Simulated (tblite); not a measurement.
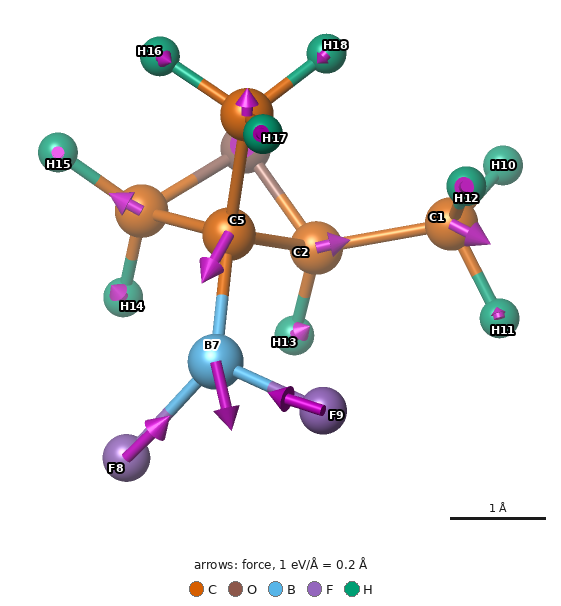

Starting geometry of C$_{5}$H$_{9}$BF$_{2}$O with the computed forces as purple arrows. The picture is a ball-and-stick view, seen at a tilt.

These are results of GFN2-xTB geometry optimisation, gas phase (tblite), not measurements. 

### Is this structure relaxed? If not, where do the atoms go?

It isn't relaxed: the largest force vector, on the B atom, is 3.74 eV/Å. The final displacements have little in common with the starting forces (cosine between the two patterns 0.23). An H atom moves most after the best rigid fit: 1.47 Å. By element the largest moves are H 1.47 Å, F 0.96 Å, O 0.77 Å, C 0.34 Å, B 0.33 Å. Among the contacts that change: B–F 1.457 → 1.316 Å, C–C 1.519 → 1.570 Å, C–C 1.507 → 1.544 Å, C–H 1.135 → 1.100 Å. Among the angles between lasting bonds that change: C–O–C 84.0° → 92.7°, C–C–H 117.0° → 109.2°, O–C–C 85.7° → 92.5°. Among other motions, torsion angles change about C–C by about 50°, C–C by about 40°, C–C by about 35°. After 136 geometry steps the energy has fallen by 2.001 eV.

Timing: the GFN2-xTB geometry optimisation behind this (18 atoms in its input) took 0.87 s of wall time on one thread of Arm Neoverse V1, with a peak memory of 0.18 GiB. The host was shared with other jobs.
